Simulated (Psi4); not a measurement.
# BOF: property calculation

BOF, SMILES O=BF, computed with M06-2X/cc-pVTZ, RKS (Psi4 1.11).

The geometry comes from this level: PBE0-D4/def2-TZVP.

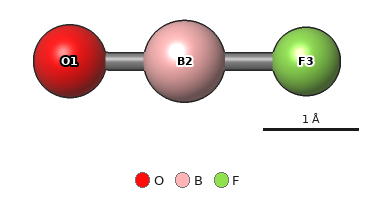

The input geometry (ball-and-stick view, seen at a tilt; atoms are numbered from 1 in the order of the input).

Input file (bfo.py):
```python
import psi4

psi4.set_memory('1600 MB')
psi4.set_num_threads(1)
psi4.set_output_file('psi4.out', False)

m = psi4.geometry("""
0 1
O      0.983100    -0.565100     0.479900
B      0.020300    -0.011600     0.009900
F     -1.003400     0.576800    -0.489800
symmetry c1
""")

options = {'puream': True, 'scf_type': 'pk', 'dft_radial_points': 75, 'dft_spherical_points': 302}
psi4.set_options(options)

energy_value, wavefunction = psi4.energy('m06-2x/cc-pVTZ', return_wfn=True)
psi4.oeprop(wavefunction, 'DIPOLE', 'QUADRUPOLE', 'MULLIKEN_CHARGES', 'LOWDIN_CHARGES')
print(f'm06-2x/cc-pVTZ energy: {energy_value:.10f} Eh')
```

Machine: 1 thread of AMD EPYC (Zen 3), 16 GiB of memory available, shared host.

Launch command:
```bash
python bfo.py
```

What the program printed:
```
Psi4 1.11 release

   => Loading Basis Set <=

    Name: CC-PVTZ
    Role: ORBITAL
    Keyword: BASIS

         ---------------------------------------------------------
                                   SCF
                              RKS Reference
                        1 Threads,   1525 MiB Core
         ---------------------------------------------------------

  ==> Geometry <==

    Molecular point group: c1
    Full point group: C1

    Geometry (in Angstrom), charge = 0, multiplicity = 1:

       Center              X                  Y                   Z               Mass
    ------------   -----------------  -----------------  -----------------  -----------------
         O            0.000039578204    -0.000002129616     1.316131406534    15.994914619570
         B            0.000039578204    -0.000002129616     0.110210144594    11.009305360000
         F           -0.000056256230     0.000003027024    -1.171927262547    18.998403162730

  Running in c1 symmetry.

  Rotational constants: A = 933332776.82086  B =      0.31257  C =      0.31257 [cm^-1]
  Rotational constants: A = 27980612729509.00000  B =   9370.53045  C =   9370.53045 [MHz]
  Nuclear repulsion =   51.438950129702292

  Charge       = 0
  Multiplicity = 1
  Electrons    = 22
  Nalpha       = 11
  Nbeta        = 11

  ==> Algorithm <==

  SCF Algorithm Type is PK.
  DIIS enabled.
  MOM disabled.
  Fractional occupation disabled.
  Guess Type is SAD.
  Energy threshold   = 1.00e-06
  Density threshold  = 1.00e-06
  Integral threshold = 1.00e-12

  ==> Primary Basis <==

  Basis Set: CC-PVTZ
    Blend: CC-PVTZ
    Number of shells: 30
    Number of basis functions: 90
    Number of Cartesian functions: 105
    Spherical Harmonics?: true
    Max angular momentum: 3

  ==> DFT Potential <==

   => LibXC <=

    Version 7.1.2

   => Composite Functional: M06-2X <=

    Deriv               =              1
    GGA                 =           TRUE
    Meta                =           TRUE

    Exchange Hybrid     =           TRUE
    MP2 Hybrid          =          FALSE

   => Exchange Functionals <=

    1.0000   XC_HYB_MGGA_X_M06_2X

   => Exact (HF) Exchange <=

    0.5400               HF

   => Correlation Functionals <=

    1.0000   XC_MGGA_C_M06_2X

   => LibXC Density Thresholds  <==

    XC_MGGA_C_M06_2X:  1.00E-12
    XC_HYB_MGGA_X_M06_2X:  1.00E-15

   => Molecular Quadrature <=

    Radial Scheme          =       TREUTLER
    Pruning Scheme         =           NONE
    Nuclear Scheme         =       TREUTLER

    Blocking Scheme        =         OCTREE
    BS radius alpha        =              1
    Pruning alpha          =              1
    Radial Points          =             75
    Spherical Points       =            302
    Total Points           =          65692
    Total Blocks           =            569
    Max Points             =            256
    Max Functions          =             90
    Weights Tolerance      =       1.00E-15

  ==> Integral Setup <==

  Using in-core PK algorithm.
   Calculation information:
      Number of atoms:                   3
      Number of AO shells:              30
      Number of primitives:             78
      Number of atomic orbitals:       105
      Number of basis functions:        90

      Integral cutoff                 1.00e-12
      Number of threads:                 1

  Performing in-core PK
  Using 16773120 doubles for integral storage.
  We computed 107296 shell quartets total.
  Whereas there are 108345 unique shell quartets.

  ==> DiskJK: Disk-Based J/K Matrices <==

    J tasked:                  Yes
    K tasked:                  Yes
    wK tasked:                  No
    Memory [MiB]:              771
    Schwarz Cutoff:          1E-12

  Cached 100.0% of DFT collocation blocks in 0.364 [GiB].

  Minimum eigenvalue in the overlap matrix is 1.1065179899E-03.
  Reciprocal condition number of the overlap matrix is 2.6200335456E-04.
    Using symmetric orthogonalization.

  ==> Pre-Iterations <==

  SCF Guess: Superposition of Atomic Densities via on-the-fly atomic UHF (no occupation information).

   -------------------------
    Irrep   Nso     Nmo
   -------------------------
     A         90      90
   -------------------------
    Total      90      90
   -------------------------

  ==> Iterations <==

                        Total Energy        Delta E     RMS |[F,P]|

   @RKS iter SAD:  -199.21921672914428   -1.99219e+02   0.00000e+00
   @RKS iter   1:  -199.85388348240002   -6.34667e-01   7.67069e-03 ADIIS/DIIS
   @RKS iter   2:  -199.57480471657993    2.79079e-01   1.22153e-02 ADIIS/DIIS
   @RKS iter   3:  -200.01672367037878   -4.41919e-01   1.13776e-03 ADIIS/DIIS
   @RKS iter   4:  -200.01955054783281   -2.82688e-03   4.54085e-04 ADIIS/DIIS
   @RKS iter   5:  -200.01994900912669   -3.98461e-04   7.18558e-05 DIIS
   @RKS iter   6:  -200.01996511339482   -1.61043e-05   1.77564e-05 DIIS
   @RKS iter   7:  -200.01996606730037   -9.53906e-07   1.58944e-06 DIIS
   @RKS iter   8:  -200.01996608794803   -2.06477e-08   3.58629e-07 DIIS
  Energy and wave function converged.

  ==> Post-Iterations <==

   Electrons on quadrature grid:
      Ntotal   =   21.9999967796 ; deviation = -3.220e-06

    Orbital Energies [Eh]
    ---------------------

    Doubly Occupied:

       1A    -25.329626     2A    -19.631718     3A     -7.151827
       4A     -1.443070     5A     -1.121607     6A     -0.713807
       7A     -0.633236     8A     -0.633236     9A     -0.517531
      10A     -0.437040    11A     -0.437040

    Virtual:

      12A      0.024943    13A      0.080203    14A      0.080203
      15A      0.173177    16A      0.208429    17A      0.208429
      18A      0.311930    19A      0.404206    20A      0.404207
      21A      0.634718    22A      0.652982    23A      0.684253
      24A      0.684253    25A      0.744333    26A      0.744333
      27A      0.891824    28A      0.891824    29A      0.914909
      30A      1.069288    31A      1.199957    32A      1.232646
      33A      1.237832    34A      1.237832    35A      1.386669
      36A      1.386673    37A      1.674080    38A      1.674080
      39A      1.704625    40A      1.704625    41A      1.718919
      42A      1.718922    43A      1.808734    44A      1.908917
      45A      1.908944    46A      1.954546    47A      1.954546
      48A      2.362548    49A      2.407850    50A      2.407890
      51A      2.666831    52A      2.668269    53A      2.668270
      54A      3.016075    55A      3.052252    56A      3.052252
      57A      3.518817    58A      4.125699    59A      4.125699
      60A      4.363448    61A      5.074500    62A      5.074500
      63A      5.180059    64A      5.180059    65A      5.220537
      66A      5.396784    67A      5.396834    68A      5.804253
      69A      5.804253    70A      5.901895    71A      6.351141
      72A      6.351203    73A      6.831043    74A      6.831043
      75A      6.841808    76A      6.841808    77A      6.883276
      78A      6.964277    79A      6.964714    80A      6.980231
      81A      7.100949    82A      7.100949    83A      7.639401
      84A      8.318640    85A      8.318972    86A      8.881285
      87A      8.881285    88A      8.909764    89A     10.928404
      90A     12.018398

    Final Occupation by Irrep:
              A
    DOCC [    11 ]
    NA   [    11 ]
    NB   [    11 ]

  @RKS Final Energy:  -200.01996608794803

   => Energetics <=

    Nuclear Repulsion Energy =             51.4389501297022917
    One-Electron Energy =                -377.6233003755420441
    Two-Electron Energy =                 137.2609425506630316
    DFT Exchange-Correlation Energy =     -11.0965583927712981
    Empirical Dispersion Energy =           0.0000000000000000
    VV10 Nonlocal Energy =                  0.0000000000000000
    Total Energy =                       -200.0199660879480348

Computation Completed

Properties will be evaluated at   0.000000,   0.000000,   0.000000 [a0]

Properties computed using the SCF density matrix

 Multipole Moments:

 ------------------------------------------------------------------------------------
     Multipole            Electronic (a.u.)      Nuclear  (a.u.)        Total (a.u.)
 ------------------------------------------------------------------------------------

 L = 1.  Multiply by 2.5417464519 to convert [e a0] to [Debye]
 Dipole X            :          0.0000245            0.0000155            0.0000400
 Dipole Y            :         -0.0000013           -0.0000008           -0.0000022
 Dipole Z            :         -1.8535691            1.0067641           -0.8468050
 Magnitude           :                                                    0.8468050

 ------------------------------------------------------------------------------------

	total time  =         10 seconds =       0.17 minutes

Properties will be evaluated at   0.000000,   0.000000,   0.000000 [a0]
OEProp: No title given, name of density matrix used for the following properties is 'SCF density'

 Multipole Moments:

 ------------------------------------------------------------------------------------
     Multipole            Electronic (a.u.)      Nuclear  (a.u.)        Total (a.u.)
 ------------------------------------------------------------------------------------

 L = 1.  Multiply by 2.5417464519 to convert [e a0] to [Debye]
 Dipole X            :          0.0000245            0.0000155            0.0000400
 Dipole Y            :         -0.0000013           -0.0000008           -0.0000022
 Dipole Z            :         -1.8535691            1.0067641           -0.8468050
 Magnitude           :                                                    0.8468050

 L = 2.  Multiply by 1.3450342976 to convert [e a0^2] to [Debye ang]
 Quadrupole XX       :        -10.5782139            0.0000002          -10.5782138
 Quadrupole XY       :          0.0000000           -0.0000000            0.0000000
 Quadrupole XZ       :         -0.0038636            0.0036849           -0.0001786
 Quadrupole YY       :        -10.5782138            0.0000000          -10.5782138
 Quadrupole YZ       :          0.0002079           -0.0001983            0.0000096
 Quadrupole ZZ       :       -108.7779637           93.8442555          -14.9337083
 Traceless XX        :         32.7332499          -31.2814184            1.4518315
 Traceless YY        :         32.7332501          -31.2814185            1.4518315
 Traceless ZZ        :        -65.4664999           62.5628369           -2.9036630

 ------------------------------------------------------------------------------------
  Mulliken Charges: (a.u.)
   Center  Symbol    Alpha    Beta     Spin     Total
       1     O     4.13500  4.13500  0.00000 -0.27001
       2     B     2.28451  2.28451  0.00000  0.43098
       3     F     4.58048  4.58048  0.00000 -0.16097

   Total alpha = 11.00000, Total beta = 11.00000, Total charge =  0.00000

  Lowdin Charges: (a.u.)
   Center  Symbol    Alpha    Beta     Spin     Total
       1     O     3.83558  3.83558  0.00000  0.32885
       2     B     2.91314  2.91314  0.00000 -0.82629
       3     F     4.25128  4.25128  0.00000  0.49744

  Total alpha = 11.00000, Total beta = 11.00000, Total charge =  0.00000
```

Standard output:
```
m06-2x/cc-pVTZ energy: -200.0199660879 Eh
```

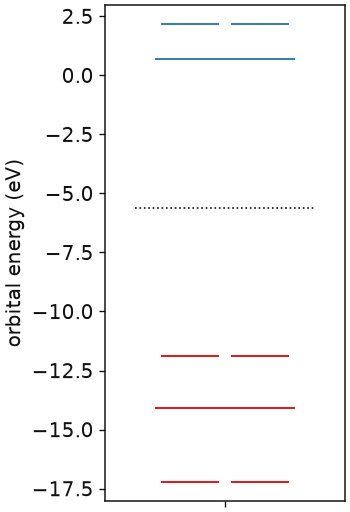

Orbital energies near the frontier; the dotted line parts filled from empty levels, and levels within 0.02 eV of each other stand side by side. Highest filled −11.89 eV, lowest empty 0.68 eV, 12.57 eV apart.

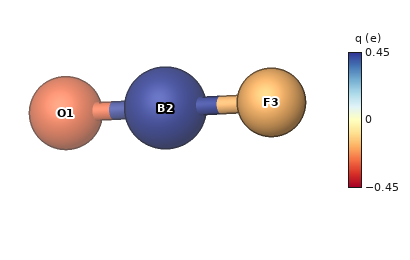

Mulliken charges, as the colour of each atom (ball-and-stick view, seen at a tilt; atoms are numbered from 1 in the order of the input). By element: O −0.27, B +0.43 and F −0.16 e.

Summary:

- outcome: converged
- total energy: −200.019966 hartree
- basis functions: 90
- HOMO: −11.89 eV
- LUMO: 0.68 eV
- dipole moment: 2.15 D
- wall time: 13 s
- peak memory: 0.7 GiB
